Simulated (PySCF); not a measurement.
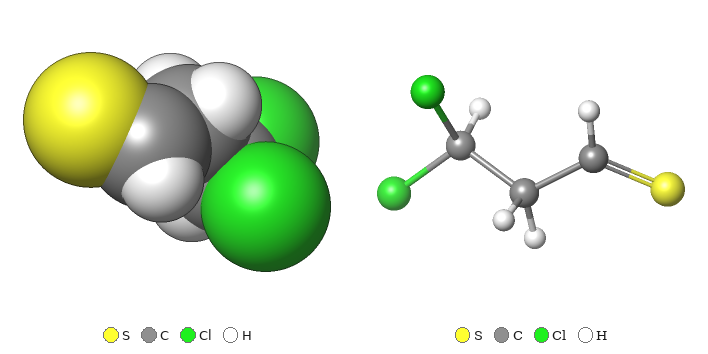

Both panels show the same species.

Geometry: a distorted geometry made from a computed GFN2-xTB structure, not a minimum.

**Give the formula.**

C₃H₄Cl₂S, 10 atoms: 3 carbon, 4 hydrogen, 2 chlorine and 1 sulfur.

**Count the bonded pairs by element.**

4 C–H, 2 C–C, 2 C–Cl, 1 C–S.

**Does it have rings?**

It has no ring.

**Give a SMILES string for it.**

S=CCC(Cl)Cl

Cost: the PBE0/pcSseg-1 NMR shielding run behind this (10 atoms in its input) took 34 s of wall time on one thread (processor not recorded).
